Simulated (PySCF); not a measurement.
## Interaction-energy calculation of C$_{2}$H$_{2}$S$_{3}$

The run: interaction-energy calculation of C$_{2}$H$_{2}$S$_{3}$, SMILES S=C=S.C=S. Method and program: wB97M-D3(BJ)/def2-TZVPD interaction energy, counterpoise and uncorrected, gas phase (PySCF 2.14.0).

The geometry comes from this level: PBE0-D3(BJ)/def2-SVPD.

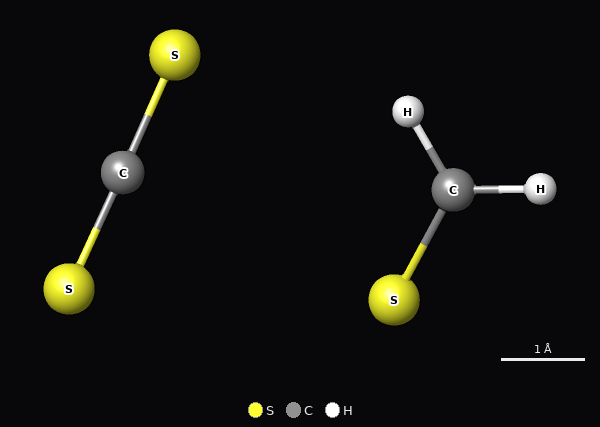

The structure as given in the input (ball-and-stick view, seen on its broad side). Bond lengths as drawn: C–H 1.10 Å and C–S 1.55 to 1.61 Å.

## Key numbers

- outcome: converged
- total energy: −1272.187305 hartree
- interaction energy, counterpoise-corrected: −1.46 kcal/mol
- HOMO: −8.98 eV
- LUMO: −0.46 eV
- dipole moment: 1.41 D
- hardware: 1 CPU thread, shared host
- wall time: 56 s
- peak memory: 0.67 GiB

## Input
```
{"job": {"kind": "inter", "xc": "wB97M-D3(BJ)", "basis": "def2-TZVPD", "pairs": false}, "charge": 0, "multiplicity": 1, "parts": [{"atoms": "0-2", "charge": 0, "multiplicity": 1}, {"atoms": "3-6", "charge": 0, "multiplicity": 1}]}
S     -1.716869     0.226024    -0.287066
C     -0.178914     0.356217    -0.104910
S      1.363684     0.503665     0.065650
C      1.188236    -2.031339     2.817452
S     -0.159566    -2.599847     2.147839
H      1.529635    -2.355262     3.810490
H      1.816427    -1.289500     2.303852
```

The first line tells a small driver script what to run in PySCF; the rest is the geometry in Å.

Launched with:
```bash
OMP_NUM_THREADS=1 python <driver script> task.json out
```

## What the program printed
```
part 1, own basis, geometry of the cluster
coarse grid: 17816 points
cycle   1  E = -834.5783541064  dE =  4.306e-01  |g| = 4.381e-01  |ddm| = 1.610e+00
cycle   2  E = -834.5349054133  dE =  4.345e-02  |g| = 6.564e-01  |ddm| = 5.704e-01
cycle   3  E = -834.6337688696  dE = -9.886e-02  |g| = 3.429e-02  |ddm| = 3.369e-01
cycle   4  E = -834.6340757020  dE = -3.068e-04  |g| = 7.816e-03  |ddm| = 4.536e-02
cycle   5  E = -834.6340903267  dE = -1.462e-05  |g| = 1.107e-03  |ddm| = 1.219e-02
cycle   6  E = -834.6340909795  dE = -6.528e-07  |g| = 4.158e-04  |ddm| = 3.452e-03
final grid: 34704 points
cycle   7  E = -834.6340894203  dE = -2.181e-08  |g| = 4.595e-04  |ddm| = 1.334e-03
cycle   8  E = -834.6340893983  dE =  2.200e-08  |g| = 5.484e-04  |ddm| = 8.435e-04
cycle   9  E = -834.6340894773  dE = -7.903e-08  |g| = 2.477e-05  |ddm| = 4.517e-04
cycle  10  E = -834.6340894775  dE = -1.487e-10  |g| = 1.606e-05  |ddm| = 2.802e-05
converged SCF energy = -834.6340894775

part 2, own basis, geometry of the cluster
coarse grid: 16440 points
[... 43 cycles left out ...]
cycle  10  E = -1272.1786955100  dE = -7.626e-10  |g| = 9.525e-06  |ddm| = 7.011e-05
converged SCF energy = -1272.1786955100

part 1 in the basis of the cluster
final grid: 68400 points
cycle   1  E = -834.6341379455  dE = -4.836e-05  |g| = 1.042e-03  |ddm| = 1.452e-01
cycle   2  E = -834.6341385125  dE = -5.670e-07  |g| = 1.580e-04  |ddm| = 1.615e-02
cycle   3  E = -834.6341385294  dE = -1.694e-08  |g| = 2.536e-05  |ddm| = 2.859e-03
cycle   4  E = -834.6341385296  dE = -1.547e-10  |g| = 2.657e-05  |ddm| = 1.933e-04
converged SCF energy = -834.6341385296

part 2 in the basis of the cluster
final grid: 68400 points
cycle   1  E = -437.5449008562  dE = -6.112e-05  |g| = 1.318e-03  |ddm| = 3.758e-01
cycle   2  E = -437.5449022276  dE = -1.371e-06  |g| = 2.467e-04  |ddm| = 5.151e-02
cycle   3  E = -437.5449022958  dE = -6.815e-08  |g| = 3.190e-05  |ddm| = 8.986e-03
cycle   4  E = -437.5449022970  dE = -1.231e-09  |g| = 1.587e-05  |ddm| = 2.867e-04
cycle   5  E = -437.5449022972  dE = -1.632e-10  |g| = 7.425e-06  |ddm| = 6.934e-05
converged SCF energy = -437.5449022972

Interaction energy (kcal/mol)
  counterpoise       -1.455
  uncorrected        -1.525
  dispersion part    -1.672
  deformation         0.008
  binding            -1.448

Decomposition of the uncorrected value (kcal/mol)
  electrostatic      -1.776
  Pauli               2.713
  orbital            -0.789
  dispersion         -1.672

Charge of each part in the cluster: 0.001 -0.001
```

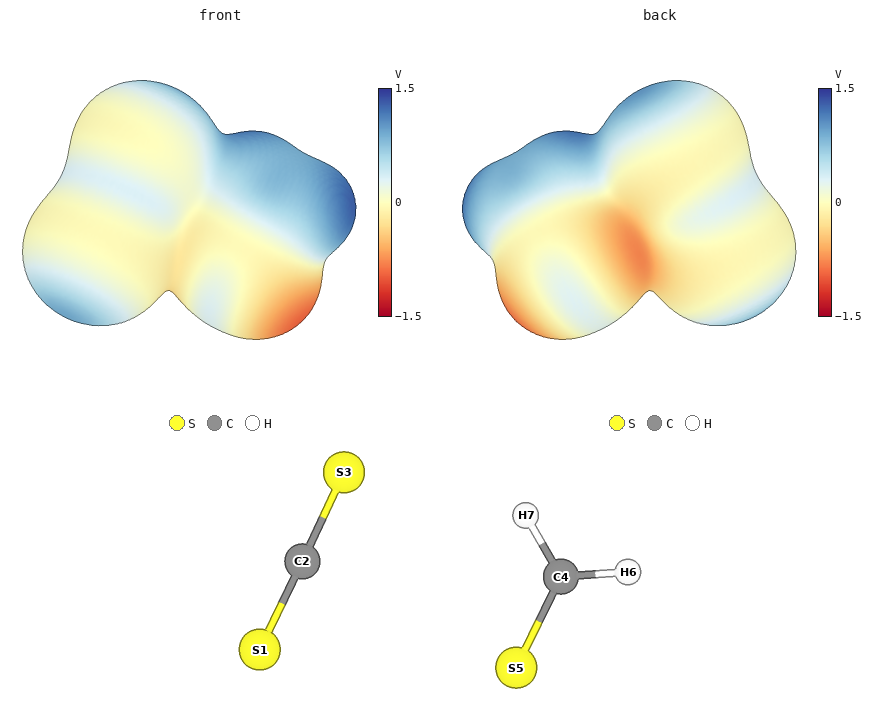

The molecular electrostatic potential painted on the density surface at 0.002 e/bohr³, seen face on and from behind; red is negative and blue positive. The bare structure is drawn below in the same view.

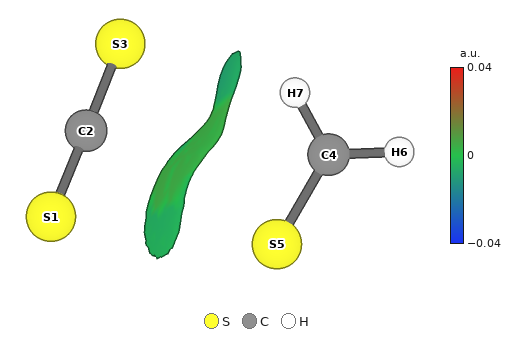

Non-covalent interaction (NCI) plot: the surface where the reduced density gradient is 0.6, for densities under 0.05 a.u., coloured by sign(λ₂)ρ; seen at a tilt. Between H7 on one side and S3 on the other: a weak, van der Waals-like contact (green).

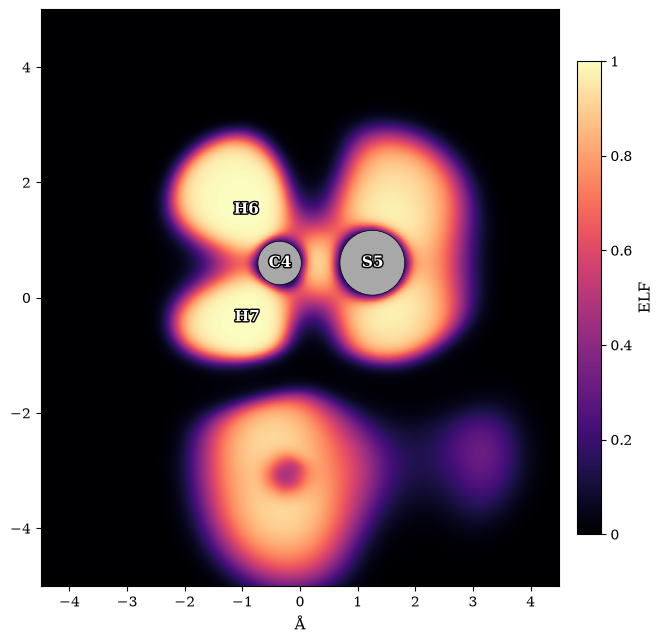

ELF on the plane of atoms S5, C4 and H6. Grey discs, where drawn, cover atomic cores.

Hardware: one thread of Arm Neoverse V1. The machine was shared with other jobs.
